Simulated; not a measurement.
**Transmission past a defect: (2,2) C nanotube, N in place of one C**

Wanted: the relaxed defect and the transmission past it, beside the channels of the perfect wire.

Calculated with an electronic-structure code; DFT PBE, plane waves, PAW; relaxation of a wire's period, in the first sound run; inputs show where later runs differ.

**1. The structure**

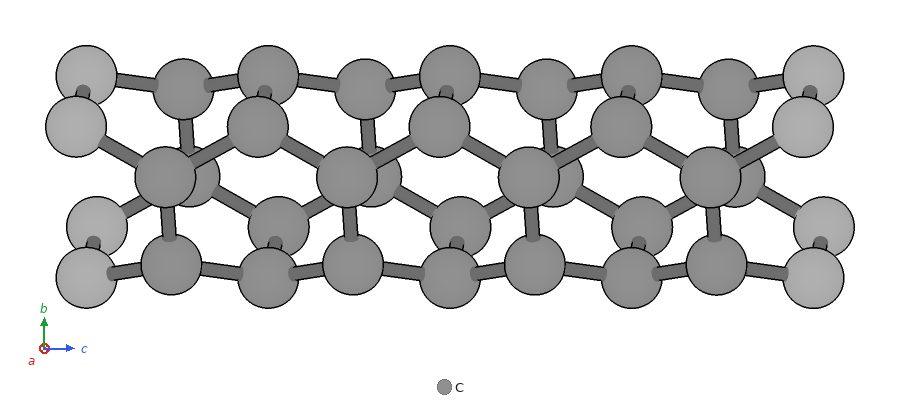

The cell as given, from the side, with the c axis across the page (carbon grey). 1×1×3 cells are drawn. Some periodic images of atoms are drawn too.

The cell holds 8 atoms: 8 C. Cell: a = 9.512 Å, b = 9.512 Å, c = 2.460 Å, α = 90.0°, β = 90.0°, γ = 90.0°. Vacuum lies along a and b. The structure's axis is c.

**2. The relaxed wire**

Band widths follow the bond lengths, so the wire is relaxed first. The atoms and the third cell vector are free; the box across stays fixed as vacuum. A Fermi-Dirac smearing is set since the result may be a metal. The pressure printed is a third of the stress's trace over the whole box, vacuum included; only the stress along the axis is relaxed.

Input file input.yaml:

```yaml
crystal:
  lattice:
    - [9.512, 0.0, 0.0]
    - [0.0, 9.512, 0.0]
    - [0.0, 0.0, 2.4595121467]
  atoms:
    - { symbol: C, position: [0.571278403, 0.623457807, 0.0] }
    - { symbol: C, position: [0.642556795, 0.500000012, 0.0] }
    - { symbol: C, position: [0.376542217, 0.571278403, 0.5] }
    - { symbol: C, position: [0.500000012, 0.642556795, 0.5] }
    - { symbol: C, position: [0.500000012, 0.35744323, 0.5] }
    - { symbol: C, position: [0.623457807, 0.428721621, 0.5] }
    - { symbol: C, position: [0.35744323, 0.500000012, 0.0] }
    - { symbol: C, position: [0.428721621, 0.376542217, 0.0] }
kpoints:
  mp_grid: { grid: [1, 1, 33] }
scf:
  occupations: { method: fermi_dirac, width: 0.05 }
hamiltonian:
  xc: pbe
relax:
  cell: { fix: [a, b, alpha, beta, gamma] }
  max_steps: 60
```

On the command line:

```
dft run input.yaml --threads 8 --pin off --max-ram 16384MiB --backend cpu --events-out ev --progress --plain --runs-dir out
```

Numbers of over 12 decimals in the logs are rounded to 6 here.

The log of the run:

```text
Engine: dft, aarch64-unknown-linux-gnu
Pseudopotentials: kind: paw
Pseudopotential: C, paw, valence charge 4, recommended cutoff 420 eV (normal), C.paw
Functional definition: PBE
  parameter kappa = 0.804
  parameter beta = 0.066725
  exchange = pbe_x(kappa = kappa, mu = beta*pi^2/3)
  correlation = pbe_c(beta = beta)
Crystal: 8 atoms, lattice volume = 222.532 Å³
Basis set: ecut = 420 eV, 4313 PW (Γ), exchange–correlation on 128×128×36 points (8 copies of the dense FFT grid, shifted against one another)
Bands: 24, of which v1, the nominal top of the filled ones, is band 16 counted from 1 (15 counted from 0)
Symmetry: 8 space group operations
Space group: P42/m (ITA 84), of the structure as read, at distance tolerance 6.1e-5 Å
k-points: 17 of 33
Non-local potential: C, projectors of the file, l = 0: 2, l = 1: 2, l = 2: 1
PAW form: soft (Blöchl's): semilocal exchange-correlation on the pseudo side does not see the compensation charge
PAW one-centre angular grid: C, 110 points (default); XC on 64 Gauss nodes
Initial density: superposition of atomic densities (neutral atoms: chi_scale 0, normalization atom), corrected by the library's trained network
Initial wavefunctions: pseudopotential atomic-orbital guess
Functional: x = pbe(κ = 0.804, μ = 0.219515), c = pbe(β = 0.066725)
SCF iter   1: F=—  HF=-1997.910842 eV  |F-HF|=—  |Δ(HF+E_count)|=         —  Δρ=7.48e-3  dr2=6.67e-2  ethr=1.77e-3  ⟨swp⟩=8.4  Hψ=2596  notcnv=0  defer=2
preconditioner: auto → LDOS  [metal: Δε(μ)=0.048 eV  Ē_g=13.894 eV  σ=0.050 eV  W_gap=0.23  n_scr=24 (ndim 8)  ℏωp=14.1 eV  f_vac=0.648  D(μ)=4.13/eV (n_scr^D=20)  β→1.0]
SCF iter   2: F=—  HF=-1997.931699 eV  |F-HF|=—  |Δ(HF+E_count)|=   2.09e-2  Δρ=1.84e-3  dr2=6.65e-3  ethr=2.08e-4  ⟨swp⟩=3.9  Hψ=984  notcnv=0  defer=43
SCF iter   3: F=—  HF=-1997.931916 eV  |F-HF|=—  |Δ(HF+E_count)|=   2.17e-4  Δρ=9.83e-4  dr2=4.31e-3  ethr=2.08e-5  ⟨swp⟩=2.3  Hψ=732  notcnv=0  defer=43
SCF iter   4: F=—  HF=-1997.931031 eV  |F-HF|=—  |Δ(HF+E_count)|=   8.85e-4  Δρ=3.49e-4  dr2=3.02e-4  ethr=1.35e-5  ⟨swp⟩=2.2  Hψ=597  notcnv=0  defer=43
SCF iter   5: F=—  HF=-1997.931024 eV  |F-HF|=—  |Δ(HF+E_count)|=   6.82e-6  Δρ=1.18e-4  dr2=5.83e-5  ethr=9.45e-7  ⟨swp⟩=2.5  Hψ=656  notcnv=0  defer=43
SCF iter   6: F=—  HF=-1997.931209 eV  |F-HF|=—  |Δ(HF+E_count)|=   1.85e-4  Δρ=2.31e-5  dr2=2.00e-6  ethr=1.82e-7  ⟨swp⟩=2.4  Hψ=642  notcnv=0  defer=43
SCF iter   7: F=-1997.931209 eV  HF=-1997.931209 eV  |F-HF|=3.82e-8  |Δ(HF+E_count)|=   1.36e-7  Δρ=3.46e-6  dr2=4.25e-8  ethr=3.13e-10  ⟨swp⟩=4.0  Hψ=1907  notcnv=0
SCF 1 converged in 7 iterations: F = -1997.931209 eV  dr2 = 4.25e-8
  greatest PAW one-centre occupation: 0.686 electrons in one spin orbital (limit 2), on the C atom at site 6 (counted from 0), in its partial waves of l = 0
relax step   1: F+E_penalty+E_count = -1997.93120887 eV  Δ(F+E_penalty+E_count) = +0.000e0 eV  max|allowed force component| = 2.184e0 eV/Å  Δτ_max = 0.0000 Å  P = +11.259 GPa  Ω = 222.532 Å³  fix = [a, b, alpha, beta, gamma]  reactions: a +8.410, b +8.410 GPa  (7 SCF iters, dr2 threshold 1.00e-7 eV, accepted)
Crystal: 8 atoms, lattice volume = 228.277 Å³
Basis set: ecut = 420 eV, 4441 PW (Γ), exchange–correlation on 128×128×36 points (8 copies of the dense FFT grid, shifted against one another)
Initial density: handed on by an earlier stage of this run
Initial wavefunctions: those handed on with the density
iter 1 solved again at ethr=1.44e-3 eV; its pass at ethr=3.10e-3 eV (dr2=4.61e-1 eV) is discarded
SCF iter   1: F=—  HF=-1998.874471 eV  |F-HF|=—  |Δ(HF+E_count)|=         —  Δρ=1.24e-2  dr2=4.40e-1  ethr=1.44e-3  ⟨swp⟩=1.2  Hψ=2217  notcnv=0
preconditioner: auto → LDOS  [metal: Δε(μ)=0.015 eV  Ē_g=13.067 eV  σ=0.050 eV  W_gap=0.07  n_scr=24 (ndim 8)  ℏωp=13.9 eV  f_vac=0.646  D(μ)=3.65/eV (n_scr^D=20)  β→1.0]
SCF iter   2: F=—  HF=-1998.802493 eV  |F-HF|=—  |Δ(HF+E_count)|=   7.20e-2  Δρ=8.65e-3  dr2=1.99e-1  ethr=1.38e-3  ⟨swp⟩=2.9  Hψ=801  notcnv=0
SCF iter   3: F=—  HF=-1998.761347 eV  |F-HF|=—  |Δ(HF+E_count)|=   4.11e-2  Δρ=1.80e-3  dr2=1.38e-2  ethr=6.22e-4  ⟨swp⟩=2.5  Hψ=791  notcnv=0  defer=24
SCF iter   4: F=—  HF=-1998.759846 eV  |F-HF|=—  |Δ(HF+E_count)|=   1.50e-3  Δρ=4.96e-4  dr2=1.28e-3  ethr=4.31e-5  ⟨swp⟩=2.1  Hψ=704  notcnv=0  defer=24
SCF iter   5: F=—  HF=-1998.759586 eV  |F-HF|=—  |Δ(HF+E_count)|=   2.60e-4  Δρ=1.01e-4  dr2=5.00e-5  ethr=4.00e-6  ⟨swp⟩=2.2  Hψ=741  notcnv=0  defer=24
SCF iter   6: F=—  HF=-1998.759751 eV  |F-HF|=—  |Δ(HF+E_count)|=   1.65e-4  Δρ=2.24e-5  dr2=1.73e-6  ethr=1.56e-7  ⟨swp⟩=2.2  Hψ=663  notcnv=0  defer=24
SCF iter   7: F=-1998.759752 eV  HF=-1998.759751 eV  |F-HF|=1.27e-7  |Δ(HF+E_count)|=   5.45e-7  Δρ=4.95e-6  dr2=2.55e-8  ethr=2.50e-9  ⟨swp⟩=5.0  Hψ=1521  notcnv=0
SCF 2 converged in 7 iterations: F = -1998.759752 eV  dr2 = 2.55e-8
  greatest PAW one-centre occupation: 0.670 electrons in one spin orbital (limit 2), on the C atom at site 7 (counted from 0), in its partial waves of l = 0
relax step   2: F+E_penalty+E_count = -1998.75975153 eV  Δ(F+E_penalty+E_count) = -8.285e-1 eV  max|allowed force component| = 8.440e-1 eV/Å  Δτ_max = 0.0356 Å  P = +4.146 GPa  Ω = 228.277 Å³  energy of the carried Pulay correction = -5.774e-3 eV  fix = [a, b, alpha, beta, gamma]  reactions: a +2.988, b +2.988 GPa  (7 SCF iters, dr2 threshold 8.00e-7 eV, accepted)
Crystal: 8 atoms, lattice volume = 231.638 Å³
Basis set: ecut = 420 eV, 4537 PW (Γ), exchange–correlation on 128×128×36 points (8 copies of the dense FFT grid, shifted against one another)
iter 1 solved again at ethr=3.68e-4 eV; its pass at ethr=3.10e-3 eV (dr2=1.18e-1 eV) is discarded
SCF iter   1: F=—  HF=-1998.949224 eV  |F-HF|=—  |Δ(HF+E_count)|=         —  Δρ=6.41e-3  dr2=1.14e-1  ethr=3.68e-4  ⟨swp⟩=1.8  Hψ=2060  notcnv=0
preconditioner: auto → LDOS  [metal: Δε(μ)=0.026 eV  Ē_g=12.954 eV  σ=0.050 eV  W_gap=0.13  n_scr=24 (ndim 8)  ℏωp=13.8 eV  f_vac=0.642  D(μ)=4.26/eV (n_scr^D=20)  β→1.0]
SCF iter   2: F=—  HF=-1998.931478 eV  |F-HF|=—  |Δ(HF+E_count)|=   1.77e-2  Δρ=4.67e-3  dr2=5.98e-2  ethr=3.55e-4  ⟨swp⟩=3.2  Hψ=838  notcnv=0
SCF iter   3: F=—  HF=-1998.919719 eV  |F-HF|=—  |Δ(HF+E_count)|=   1.18e-2  Δρ=9.62e-4  dr2=3.87e-3  ethr=1.87e-4  ⟨swp⟩=2.3  Hψ=740  notcnv=0
SCF iter   4: F=—  HF=-1998.919313 eV  |F-HF|=—  |Δ(HF+E_count)|=   4.05e-4  Δρ=2.79e-4  dr2=3.76e-4  ethr=1.21e-5  ⟨swp⟩=2.1  Hψ=759  notcnv=0
SCF iter   5: F=—  HF=-1998.919458 eV  |F-HF|=—  |Δ(HF+E_count)|=   1.45e-4  Δρ=5.96e-5  dr2=2.05e-5  ethr=1.18e-6  ⟨swp⟩=2.2  Hψ=816  notcnv=0  defer=1
[...]
relax step  29: F+E_penalty+E_count = -1998.93764846 eV  Δ(F+E_penalty+E_count) = +4.028e-4 eV  max|allowed force component| = 6.191e-2 eV/Å  Δτ_max = 0.0734 Å  P = -0.284 GPa  Ω = 233.449 Å³  energy of the carried Pulay correction = -1.085e-2 eV  fix = [a, b, alpha, beta, gamma]  (9 SCF iters, rejected (line search))
relax step  30: F+E_penalty+E_count = -1998.93824572 eV  Δ(F+E_penalty+E_count) = -1.945e-4 eV  max|allowed force component| = 1.010e-2 eV/Å  Δτ_max = 0.0306 Å  P = -0.001 GPa  Ω = 233.315 Å³  energy of the carried Pulay correction = -1.072e-2 eV  fix = [a, b, alpha, beta, gamma]  reactions: a -0.030, b -0.030 GPa  (9 SCF iters, accepted)
relax step  31: F+E_penalty+E_count = -1998.93823144 eV  Δ(F+E_penalty+E_count) = +1.428e-5 eV  max|allowed force component| = 2.691e-2 eV/Å  Δτ_max = 0.0365 Å  P = -0.140 GPa  Ω = 233.402 Å³  energy of the carried Pulay correction = -1.080e-2 eV  fix = [a, b, alpha, beta, gamma]  reactions: a -0.156, b -0.156 GPa  (8 SCF iters, dr2 threshold 7.86e-9 eV, accepted)
relax step  32: F+E_penalty+E_count = -1998.93842139 eV  Δ(F+E_penalty+E_count) = -1.899e-4 eV  max|allowed force component| = 1.163e-2 eV/Å  Δτ_max = 0.0031 Å  P = -0.059 GPa  Ω = 233.319 Å³  energy of the carried Pulay correction = -1.072e-2 eV  fix = [a, b, alpha, beta, gamma]  reactions: a -0.089, b -0.089 GPa  (6 SCF iters, dr2 threshold 4.52e-8 eV, accepted)
relax step  33: F+E_penalty+E_count = -1998.93840624 eV  Δ(F+E_penalty+E_count) = +1.514e-5 eV  max|allowed force component| = 1.409e-3 eV/Å  Δτ_max = 0.0046 Å  P = -0.043 GPa  Ω = 233.365 Å³  energy of the carried Pulay correction = -1.077e-2 eV  fix = [a, b, alpha, beta, gamma]  reactions: a -0.062, b -0.062 GPa  (6 SCF iters, dr2 threshold 8.45e-9 eV, accepted)
relax step  34: F+E_penalty+E_count = -1998.95610593 eV  Δ(F+E_penalty+E_count) = -1.770e-2 eV  max|allowed force component| = 7.126e-3 eV/Å  Δτ_max = 0.0000 Å  P = +0.076 GPa  Ω = 233.365 Å³  fix = [a, b, alpha, beta, gamma]  reactions: a +0.009, b +0.009 GPa  stress off target by 2.12e-1 GPa on what of the cell is left free  SCF on the basis re-selected at this cell (its energy is not comparable with the rows above)  (6 SCF iters)
relax step  35: F+E_penalty+E_count = -1998.95598616 eV  Δ(F+E_penalty+E_count) = +1.198e-4 eV  max|allowed force component| = 2.069e-2 eV/Å  Δτ_max = 0.0491 Å  P = -0.088 GPa  Ω = 233.666 Å³  energy of the carried Pulay correction = -3.355e-4 eV  fix = [a, b, alpha, beta, gamma]  reactions: a -0.090, b -0.090 GPa  (7 SCF iters, dr2 threshold 1.12e-7 eV, accepted)
relax step  36: F+E_penalty+E_count = -1998.95594704 eV  Δ(F+E_penalty+E_count) = +3.912e-5 eV  max|allowed force component| = 1.169e-2 eV/Å  Δτ_max = 0.0285 Å  P = +0.015 GPa  Ω = 233.709 Å³  energy of the carried Pulay correction = -3.834e-4 eV  fix = [a, b, alpha, beta, gamma]  reactions: a +0.031, b +0.031 GPa  (7 SCF iters, dr2 threshold 2.67e-8 eV, accepted)
relax step  37: F+E_penalty+E_count = -1998.95607064 eV  Δ(F+E_penalty+E_count) = -1.236e-4 eV  max|allowed force component| = 3.636e-3 eV/Å  Δτ_max = 0.0131 Å  P = -0.005 GPa  Ω = 233.647 Å³  energy of the carried Pulay correction = -3.140e-4 eV  fix = [a, b, alpha, beta, gamma]  reactions: a -0.007, b -0.007 GPa  (7 SCF iters, dr2 threshold 8.54e-9 eV, accepted)
iter 1 solved again at ethr=1.23e-7 eV; its pass at ethr=3.10e-3 eV (dr2=3.95e-5 eV) is discarded
SCF iter   1: F=—  HF=-1998.956084 eV  |F-HF|=—  |Δ(HF+E_count)|=         —  Δρ=4.55e-6  dr2=6.97e-9  ethr=1.23e-7  ⟨swp⟩=4.2  Hψ=3843  notcnv=0
eigensolver tolerance schedule: the retry pair's looser diagonalisation over-reported the residual by 5665.82 of it (diagonalisation noise at 0.29 of the residual, at the tolerance the schedule requests for it); recorded, not acted on — ethr = c·dr2/N_el stays at c = 1.0e-1
preconditioner: auto → LDOS  [metal: Δε(μ)=0.027 eV  Ē_g=13.026 eV  σ=0.050 eV  W_gap=0.13  n_scr=24 (ndim 8)  ℏωp=13.7 eV  f_vac=0.641  D(μ)=3.46/eV (n_scr^D=20)  β→1.0]
SCF iter   2: F=—  HF=-1998.956286 eV  |F-HF|=—  |Δ(HF+E_count)|=   2.02e-4  Δρ=1.10e-6  dr2=1.33e-9  ethr=2.18e-11  ⟨swp⟩=3.6  Hψ=1004  notcnv=0
SCF iter   3: F=—  HF=-1998.956286 eV  |F-HF|=—  |Δ(HF+E_count)|=   1.54e-9  Δρ=3.51e-7  dr2=1.42e-10  ethr=4.17e-12  ⟨swp⟩=2.1  Hψ=682  notcnv=0
SCF iter   4: F=-1998.956286 eV  HF=-1998.956286 eV  |F-HF|=3.21e-11  |Δ(HF+E_count)|=  5.48e-10  Δρ=1.60e-7  dr2=7.61e-11  ethr=1.00e-12  ⟨swp⟩=5.0  Hψ=1485  notcnv=0
SCF 38 converged in 4 iterations: F = -1998.956286 eV  dr2 = 7.61e-11
relax step  38: F+E_penalty+E_count = -1998.95628565 eV  Δ(F+E_penalty+E_count) = -2.150e-4 eV  max|allowed force component| = 3.612e-3 eV/Å  Δτ_max = 0.0000 Å  P = -0.005 GPa  Ω = 233.647 Å³  fix = [a, b, alpha, beta, gamma]  reactions: a -0.008, b -0.008 GPa  stress off target by 2.99e-4 GPa on what of the cell is left free  SCF on the basis re-selected at this cell (its energy is not comparable with the rows above)  (4 SCF iters)
basis re-selected at this cell: Δ(F+E_penalty+E_count) = -2.150e-4 eV, ΔP = +0.000 GPa vs the last step (what re-selecting the basis moved, of the pressure what is left beyond the Pulay correction that the steps carried, after the strain that the cell walked since its last selection, with what the two solves' SCF thresholds leave and, on support functions, any second-order correction that the steps lacked; it is no m [...]
SCF converged after 4 iterations
Free energy (F): -1998.956286 eV
Harris-Foulkes:  -1998.956286 eV  (|F-HF|=3.21e-11)
Internal energy: -1998.929612 eV  (E = F + TS)
E sigma→0 (E₀):  -1998.942949 eV
Entropy (-TS):   -0.026674 eV (-3.334 meV/atom)
Fermi energy:    -0.938375 eV
--- Per-component energies (eV) ---
  E_band       = -319.327797
  E_kinetic    = 720.549902
  E_local      = -6283.096190  (includes V_loc(G=0)·N_el)
  E_nonlocal   = 216.835891
  E_hartree    = 2775.002820
  E_xc         = -380.327771
  E_vxc        = -470.708727  (∫ρ·V_xc dr)
  E_paw        = -793.539364  (= ΣΔE_a)
  E_vpaw       = -52.914028  (= ΣTr[D̂ρ^β])
  E_aug_tail   = 0.000062  (compensation charges beyond the density's cutoff)
  E_ewald      = 1745.645038
  E_smearing   = -0.026674  (= −TS)
  E_closure    = 0.000000  (closes the sum)
  Σ components = -1998.956286   (vs F -1998.956286, Δ=0.00e0)
--- Forces (eV/Å), atoms counted from 1 ---
  atom   1  C      0.00087481     0.00108152     0.00000000
  atom   2  C     -0.00361247     0.00065358     0.00000000
  atom   3  C     -0.00108152     0.00087481     0.00000000
  atom   4  C     -0.00065358    -0.00361247     0.00000000
  atom   5  C      0.00065358     0.00361247     0.00000000
  atom   6  C      0.00108152    -0.00087481     0.00000000
  atom   7  C      0.00361247    -0.00065358     0.00000000
  atom   8  C     -0.00087481    -0.00108152     0.00000000
  max |Σ_I F_I| component: 2.17e-19 eV/Å
--- Stress (GPa, compression-positive) ---
       -0.007841      -0.000000       0.000000
        0.000000      -0.007841       0.000000
        0.000000       0.000000      -0.000299
  P = ⅓ Tr σ = -0.0053 GPa (-0.053 kbar)
--- Relaxed structure (36 steps of the walk, 30 accepted, 2 SCFs on fresh bases) ---
  F+E_penalty+E_count = -1998.95628565 eV   max|allowed force component| = 3.612e-3 eV/Å   (the final SCF, on the basis selected at the relaxed cell)
  cell:  # Å, volume = 233.6468 Å³
    - [9.512, 0, 0.0]
    - [0, 9.512, 0.0]
    - [0.0, 0.0, 2.582356]
  atoms:
    - { symbol: C, position: [0.623207, 0.582077, 0.0] }
    - { symbol: C, position: [0.634051, 0.436873, 0.0] }
    - { symbol: C, position: [0.417923, 0.623207, 0.5] }
    - { symbol: C, position: [0.563127, 0.634051, 0.5] }
    - { symbol: C, position: [0.436873, 0.365949, 0.5] }
    - { symbol: C, position: [0.582077, 0.376793, 0.5] }
    - { symbol: C, position: [0.365949, 0.563127, 0.0] }
    - { symbol: C, position: [0.376793, 0.417923, 0.0] }
```

Wall time 25 s (8 threads of Arm Neoverse V2, shared host); peak memory 0.66 GiB; 2.8 min of CPU time.

Step by step (22 of 38):

| step | energy less that of the first step (eV) | largest force component (eV/Å) | pressure (GPa) | volume (Å³) |
| --- | --- | --- | --- | --- |
| 1 | 0.0000 | 2.1842 | 11.26 | 222.53 |
| 3 | -0.9882 | 0.2639 | 0.54 | 231.64 |
| 5 | -0.9963 | 0.0970 | -0.10 | 234.06 |
| 6 | -0.9991 | 0.0163 | -0.04 | 233.39 |
| 8 | -1.0000 | 0.0105 | -0.03 | 233.34 |
| 10 | -1.0008 | 0.0352 | 0.09 | 233.18 |
| 12 | -1.0014 | 0.0137 | -0.03 | 233.44 |
| 13 | -1.0021 | 0.0408 | -0.18 | 233.45 |
| 15 | -1.0030 | 0.0357 | -0.14 | 233.33 |
| 17 | -1.0045 | 0.0459 | -0.18 | 233.32 |
| 19 | -1.0052 | 0.0396 | 0.03 | 233.40 |
| 20 | -1.0057 | 0.0581 | -0.26 | 233.34 |
| 22 | -1.0062 | 0.0125 | -0.06 | 233.35 |
| 24 | -0.9949 | 0.3431 | 0.77 | 232.59 |
| 26 | -1.0066 | 0.0138 | -0.05 | 233.33 |
| 27 | -1.0063 | 0.0685 | -0.28 | 233.31 |
| 29 | -1.0064 | 0.0619 | -0.28 | 233.45 |
| 31 | -1.0070 | 0.0269 | -0.14 | 233.40 |
| 33 | -1.0072 | 0.0014 | -0.04 | 233.37 |
| 34* | -1.0249 | 0.0071 | 0.08 | 233.37 |
| 36 | -1.0247 | 0.0117 | 0.01 | 233.71 |
| 38* | -1.0251 | 0.0036 | -0.01 | 233.65 |

Relaxation steps marked * repeat the geometry before them on a plane-wave basis chosen anew for their cell, so energy and pressure can jump there. Other such steps can lie between the rows shown. Relaxation steps 9, 11, 23, 24, 27, 29 were tried and not accepted.

Forces are held to the 8 operations that the run works with; a distortion that breaks them can't arise in this run.

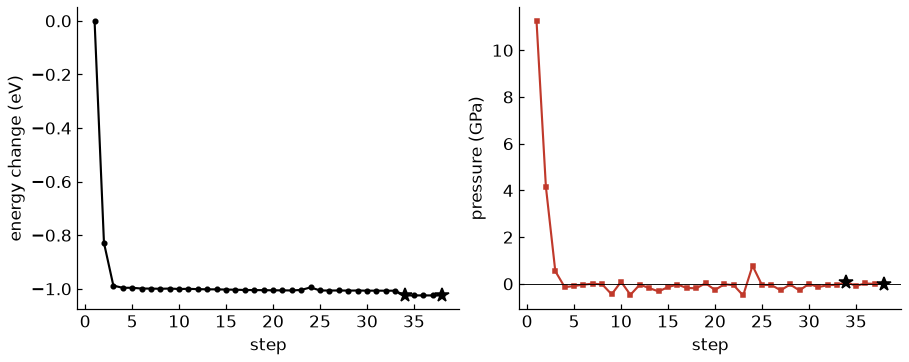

Energy and pressure along the relaxation. Stars mark steps on a basis chosen anew.

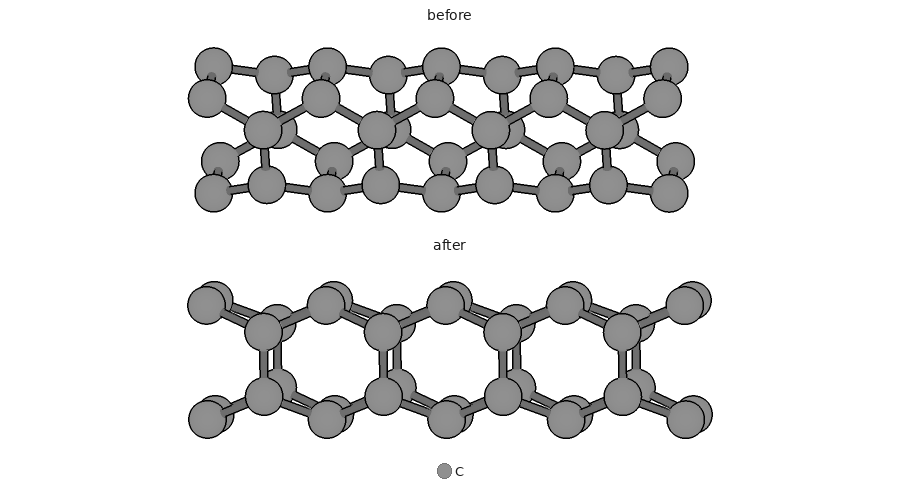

Before and after, at one scale.

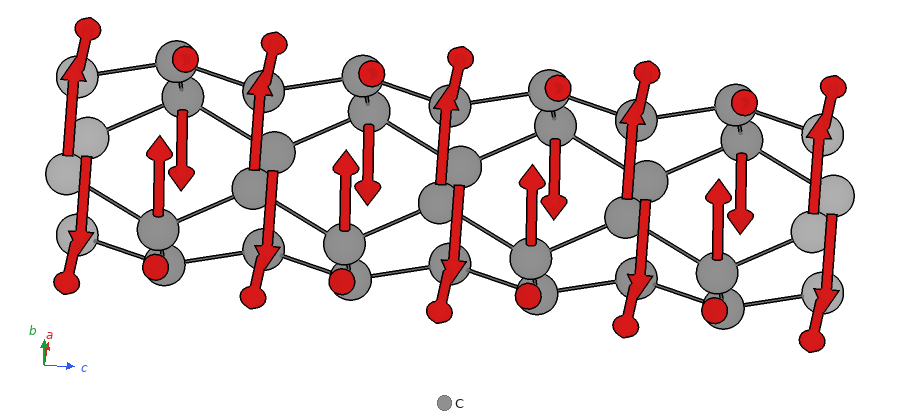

Displacements in the relaxation, exaggerated, measured against the changing cell; the longest in the cell stands for 0.63 Å. 1×1×3 cells are drawn. Some periodic images of atoms are drawn too.

| cell as run | before | after | change |
| --- | --- | --- | --- |
| c (Å) | 2.460 | 2.582 | +5.0 % |

The atoms that moved most (Å, along periodic axes as changes of fractional coordinates times the final cell, across vacuum about the mean position):

| atom | dx | dy | dz | length |
| --- | --- | --- | --- | --- |
| C3 | 0.394 | 0.494 | 0.000 | 0.632 |
| C1 | 0.494 | -0.394 | 0.000 | 0.632 |
| C8 | -0.494 | 0.394 | 0.000 | 0.632 |
| C6 | -0.394 | -0.494 | 0.000 | 0.632 |
| C4 | 0.600 | -0.081 | 0.000 | 0.606 |
| C7 | 0.081 | 0.600 | 0.000 | 0.606 |
| C2 | -0.081 | -0.600 | 0.000 | 0.606 |
| C5 | -0.600 | 0.081 | 0.000 | 0.606 |

This step gave:

```yaml
energy_at_zero_smearing: -1998.9429 eV
cell_length_along_the_wire: 2.582 Å
```

The cell's length comes to 2.582 Å with spin left out.

(Continued in part 2 of 5.)

[Logs are printed without paths, hosts, clocks, repeated set-up lines and the standing remarks that a program may print on its own settings, such as how far it seeks lower states.]

[Hosts, paths, dates, database ids (printed as entryN), source tags and the programs' standing remarks are cut or masked in the printed files.]
